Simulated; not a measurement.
# Ag: stackings, part 2 of 2

This session works out how other stackings of the layers compare in energy and gap, starting from Ag.

DFT PBE, scalar-relativistic, plane waves, PAW. Earlier steps stand in the parts before. This is a trial structure built by rule; it need not be a known or stable form of this composition.

## (9) More of the same log: stacking ABACACBAB

Output, continued:

```text
  atom   1  Ag     0.00000000     0.00000000    -0.00006797
  atom   2  Ag    -0.00000000     0.00000000     0.00001675
  atom   3  Ag     0.00000000    -0.00000000     0.00001518
  atom   4  Ag     0.00000000     0.00000000    -0.00001090
  atom   5  Ag    -0.00000000     0.00000000     0.00006098
  atom   6  Ag     0.00000000     0.00000000     0.00025002
  atom   7  Ag    -0.00000000    -0.00000000    -0.00026513
  atom   8  Ag     0.00000000     0.00000000    -0.00003071
  atom   9  Ag    -0.00000000    -0.00000000     0.00003179
  max |Σ_I F_I| component: 1.30e-8 eV/Å
--- Stress (GPa, compression-positive) ---
       -0.000212      -0.000000       0.000000
       -0.000000      -0.000212      -0.000000
        0.000000      -0.000000      -0.004488
  P = ⅓ Tr σ = -0.0016 GPa (-0.016 kbar)
--- Band table (eV; the first three rows and the last of 101) ---
  k-point 0: bands = ["-75.5186", "-75.5156", "-75.5121", "-75.5082", "-75.5041", "-75.5029", "-75.4988", "-75.4969", "-75.4965", "-39.0537", "-39.0494", "-39.0236", "-39.0182", "-38.9760", "-38.9755", "-38.9434", "-38.9434", "-38.9404", "-38.9404", "-38.9373", "-38.9351", "-38.9351", "-38.9332", "-38.9332", "-38.9330", "-38.9274", "-38.9274", "-38.9260", "-38.9260", "-38.9198", "-38.9198", "-38.9191", "-38.9176", "-38.9176", "-38.9166", "-38.9166", "8.8824", "9.2406", "9.2495", "10.0671", "10.0687", "10.2386", "10.2415", "10.3309", "10.3359", "11.6328", "11.6375", "11.6969", "11.6969", "11.6974", "11.7138", "11.7138", "11.7198", "11.7198", "11.7581", "11.7593", "11.7601", "11.7601", "11.7785", "11.7785", "11.8185", "11.8185", "11.8609", "11.8609", "11.9265", "11.9265", "11.9637", "11.9637", "12.4382", "12.4382", "12.5140", "12.5140", "12.6289", "12.6289", "12.8306", "12.8306", "12.8611", "12.8611", "13.0965", "13.0965", "13.1519", "13.1519", "13.1522", "13.1552", "13.2817", "13.2817", "13.3193", "13.3193", "15.4144", "15.4185", "20.4213", "20.4461", "23.9666", "23.9794", "28.1222", "28.1241", "31.2930", "31.4579", "31.6828", "31.7244", "32.1283", "32.2198", "32.4773"]
  k-point 1: bands = ["-75.5186", "-75.5156", "-75.5121", "-75.5082", "-75.5040", "-75.5030", "-75.4988", "-75.4970", "-75.4965", "-39.0555", "-39.0447", "-39.0330", "-39.0065", "-38.9912", "-38.9611", "-38.9464", "-38.9434", "-38.9434", "-38.9404", "-38.9404", "-38.9353", "-38.9353", "-38.9328", "-38.9328", "-38.9280", "-38.9280", "-38.9264", "-38.9255", "-38.9255", "-38.9208", "-38.9200", "-38.9200", "-38.9173", "-38.9173", "-38.9167", "-38.9167", "8.9240", "9.0470", "9.5044", "9.7966", "10.2235", "10.2522", "10.2698", "10.3052", "10.3294", "11.6152", "11.6375", "11.6651", "11.6889", "11.6988", "11.6988", "11.7064", "11.7064", "11.7307", "11.7307", "11.7484", "11.7484", "11.7883", "11.7883", "11.8151", "11.8151", "11.8626", "11.8626", "11.9206", "11.9206", "11.9686", "11.9686", "12.0473", "12.4308", "12.4308", "12.5190", "12.5190", "12.5251", "12.6497", "12.6497", "12.7609", "12.7609", "12.9424", "12.9424", "13.0377", "13.0377", "13.1909", "13.1909", "13.2667", "13.2667", "13.3236", "13.3236", "13.8835", "14.6645", "15.9512", "19.7589", "21.4664", "22.6712", "25.3348", "26.7288", "29.4663", "30.6433", "31.5378", "31.7101", "31.7419", "32.1195", "32.1649", "32.4183"]
  k-point 2: bands = ["-75.5183", "-75.5152", "-75.5118", "-75.5079", "-75.5038", "-75.5026", "-75.4986", "-75.4967", "-75.4963", "-39.0525", "-39.0482", "-39.0231", "-39.0178", "-38.9766", "-38.9761", "-38.9463", "-38.9444", "-38.9435", "-38.9414", "-38.9388", "-38.9380", "-38.9364", "-38.9360", "-38.9340", "-38.9340", "-38.9296", "-38.9283", "-38.9281", "-38.9267", "-38.9219", "-38.9205", "-38.9201", "-38.9197", "-38.9194", "-38.9182", "-38.9172", "8.9655", "9.3206", "9.3294", "10.1412", "10.1430", "10.2891", "10.2912", "10.3907", "10.3948", "11.5964", "11.6188", "11.6317", "11.6424", "11.6625", "11.6745", "11.7088", "11.7220", "11.7329", "11.7505", "11.7540", "11.7905", "11.7979", "11.8084", "11.8136", "11.8531", "11.8576", "11.8773", "11.8975", "11.9087", "11.9439", "11.9630", "12.0015", "12.4065", "12.4188", "12.4705", "12.4819", "12.6265", "12.6364", "12.7048", "12.7321", "12.7919", "12.8571", "12.8896", "12.9425", "13.0925", "13.1171", "13.1537", "13.1594", "13.2884", "13.3254", "13.5986", "13.6336", "15.6519", "15.6579", "20.4608", "20.4848", "24.0253", "24.0373", "28.1862", "28.1879", "31.2663", "31.3989", "31.5682", "31.6152", "31.9787", "32.0791", "32.4033"]
  k-point 100: bands = ["-75.5047", "-75.5038", "-75.5035", "-75.4943", "-75.4923", "-75.4922", "-75.4913", "-75.4903", "-75.4891", "-39.0284", "-39.0276", "-39.0272", "-39.0241", "-39.0238", "-39.0223", "-39.0158", "-39.0155", "-39.0135", "-39.0091", "-39.0077", "-39.0053", "-39.0002", "-39.0001", "-38.9992", "-38.9899", "-38.9850", "-38.9829", "-38.9706", "-38.9694", "-38.9680", "-38.9584", "-38.9581", "-38.9516", "-38.9513", "-38.9486", "-38.9473", "10.7304", "10.7769", "10.8795", "10.8897", "10.9631", "11.0049", "11.0176", "11.0659", "11.0711", "11.1445", "11.1626", "11.1828", "11.2888", "11.3174", "11.3177", "11.4928", "11.5129", "11.5313", "11.7399", "11.7666", "11.7873", "11.7970", "11.8163", "11.8356", "11.8502", "11.8603", "11.8873", "12.3738", "12.3948", "12.3955", "12.4568", "12.4853", "12.5846", "12.7221", "12.8939", "13.0297", "13.1577", "13.1905", "13.1917", "13.2448", "13.2512", "13.2772", "13.3034", "13.3171", "13.3217", "19.3741", "19.3938", "19.4170", "19.4696", "19.5055", "19.5496", "19.8301", "19.9283", "20.0175", "20.0760", "20.2458", "20.5022", "21.1630", "21.3913", "21.5338", "22.2818", "22.3593", "22.3810", "23.4036", "23.4293", "23.5438", "24.2150"]
--- Relaxed structure (3 steps of the walk, 3 accepted, 1 SCFs on fresh bases) ---
  F+E_penalty+E_count = -68314.96805336 eV   max|allowed force component| = 2.651e-4 eV/Å   (the final SCF, on the basis selected at the relaxed cell)
  cell:  # Å, volume = 160.8142 Å³
    - [2.933048009016505, 0.0, 1.3849347490073052e-34]
    - [-1.4665240045082526, 2.540094086327663, 7.703253352065411e-34]
    - [1.0194088760723808e-33, 7.135862132506665e-33, 21.585168667845]
  atoms:
    - { symbol: Ag, position: [-1.6447748512725936e-17, -1.9189039929359473e-17, 3.571110265013686e-5] }
    - { symbol: Ag, position: [0.33333333333333326, 0.6666666666666665, 0.11132403183950744] }
    - { symbol: Ag, position: [-1.6447748512725936e-17, -1.9189039929359473e-17, 0.2223377523095742] }
    - { symbol: Ag, position: [0.6666666666666666, 0.33333333333333326, 0.3333707228705053] }
    - { symbol: Ag, position: [-1.6447748512725933e-17, -1.918903992935947e-17, 0.44466531616681587] }
    - { symbol: Ag, position: [0.6666666666666666, 0.33333333333333326, 0.5556690625494223] }
    - { symbol: Ag, position: [0.33333333333333326, 0.6666666666666665, 0.6664397713710286] }
    - { symbol: Ag, position: [-1.6447748512725933e-17, -1.9189039929359473e-17, 0.7774231977189537] }
    - { symbol: Ag, position: [0.33333333333333326, 0.6666666666666665, 0.8887344340715426] }
--- Löwdin populations: 9 sites ---
  site symbol       q [e]
     0     Ag     18.8844
     1     Ag     18.8827
     2     Ag     18.8795
     3     Ag     18.8825
     4     Ag     18.8826
     5     Ag     18.8772
     6     Ag     18.8772
     7     Ag     18.8825
     8     Ag     18.8842
  spilling = 0.006241 (of n_electrons = 171.000000)
```

Run time: 12 min. Hardware: 1 thread of Intel Xeon Platinum 8259CL at 2.50GHz (Skylake/Cascade Lake), shared host; peak memory 1.4 GiB.

Step by step:

```tsv
step	energy from step 1 (eV/cell)	largest force component (eV/Å)	pressure (GPa)	volume (Å³)
1	0.0000	0.0188	-0.13	161.04
2	-0.0002	0.0171	0.15	160.55
3	-0.0004	0.0003	0.00	160.81
4	-0.0003	0.0003	0.00	160.81
```

Step 1 is the start. Step 4 repeats the geometry before on a plane-wave basis chosen anew for that cell, so the energy can jump there without any move; the table keeps such jumps.

| input's cell | before | after | change |
| --- | --- | --- | --- |
| a (Å) | 2.934 | 2.933 | -0.0 % |
| b (Å) | 2.934 | 2.933 | -0.0 % |
| c (Å) | 21.598 | 21.585 | -0.1 % |
| volume (Å³/atom) | 17.89 | 17.87 | -0.1 % |

Largest move: Ag8, 0.01 Å, apart from the change of the cell.

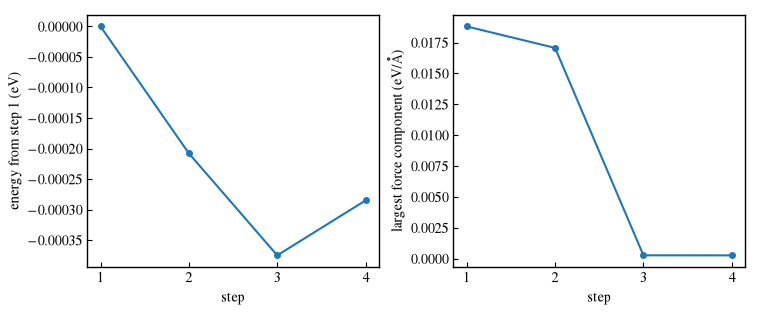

Energy and largest force along the relaxation.

Per atom:

```tsv
atom	Löwdin electrons
Ag1	18.88
Ag2	18.88
Ag3	18.88
Ag4	18.88
Ag5	18.88
Ag6	18.88
Ag7	18.88
Ag8	18.88
Ag9	18.88
```

The Löwdin counts miss 1.07 of the 171 electrons, which the atomic orbitals do not span, so they are no charges.

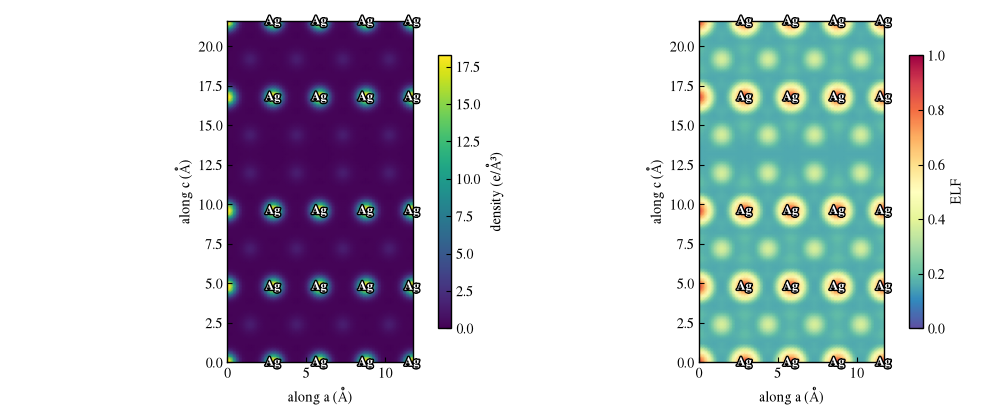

Density (left) and ELF (right) in a lattice plane of the grid's cell (edges 2.93 and 21.59 Å, at 1.000 of the third edge), which holds Ag. Only atoms in the plane are labelled; the density scale stops at 18.26 e/Å³. Both are smooth fields of the valence electrons: close to the nuclei they are not physical.

Derived from the relaxed structure:

| Quantity | Value |
| --- | --- |
| excess energy (meV/atom) | -3.0 |
| layer spacing (Å) | 2.398 |
| a (Å) | 2.933 |
| gap on the mesh (eV) | 0 |

## (10) What came out

This closing draws on all 2 parts.

| quantity | value |
| --- | --- |
| stacking ABC (kkk) (run before this session) | excess energy -7.1 meV/atom; layer spacing 2.388 Å; a 2.937 Å; gap on the mesh 0 eV |
| stacking ABAC (khkh) (run before this session) | excess energy -2.4 meV/atom; layer spacing 2.392 Å; a 2.937 Å; gap on the mesh 0 eV |
| stacking ABCACB (hkkhkk) (run before this session) | excess energy -3.9 meV/atom; layer spacing 2.395 Å; a 2.934 Å; gap on the mesh 0 eV |
| stacking ABABCBCAC (khhkhhkhh) (run before this session) | excess energy -2.9 meV/atom; layer spacing 2.399 Å; a 2.933 Å; gap on the mesh 0 eV |
| stacking ABCBCAC (kkhhkhh) | excess energy -4.3 meV/atom; layer spacing 2.394 Å; a 2.935 Å; gap on the mesh 0 eV |
| stacking ABACACBAB (hhkhhkkhh) | excess energy -3.0 meV/atom; layer spacing 2.398 Å; a 2.933 Å; gap on the mesh 0 eV |
| step 5, run with ecutwfc 520 ev (against step 3) | refused |

What this shows: The excess energy is lowest for the stacking ABC (kkk) (-7.1 meV/atom) and highest for the stacking ABAC (khkh) (-2.4 meV/atom). The stackings differ by a few meV an atom only, since nearest neighbours are alike in all; ranks this close depend on mesh and functional. Each relaxation kept the symmetry of its start.
